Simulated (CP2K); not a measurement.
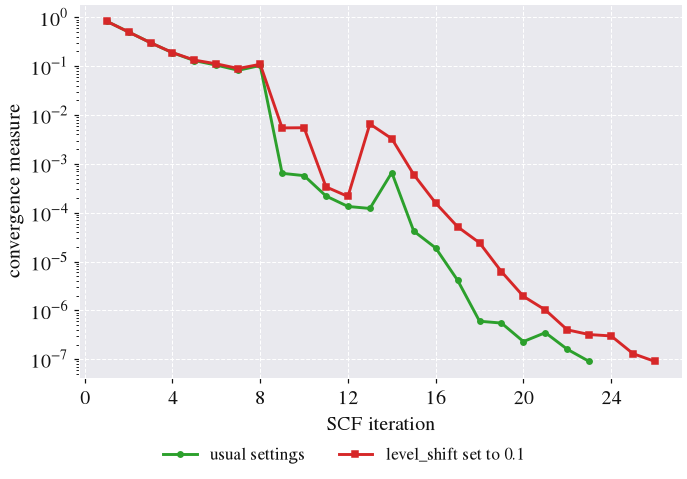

Two SCF runs that differ in one setting.
System: 2-Bromoisobutyl bromide (SMILES CC(C)(Br)CBr).
Method: CP2K, RHF MNDO.

Question: How did each SCF end?

Answer: “usual settings” converged in 23 iterations. “level_shift set to 0.1” converged in 26 iterations. A level shift pushes the empty orbitals up, which shortens each step: safer, but slower. Both end at the same energy within 1 meV.

Time and hardware: of two timed runs behind this, the shorter took 0.99 s of wall time and the longer 1.1 s, on one thread of Intel Xeon 6975P-C (Granite Rapids). Shared hosts.
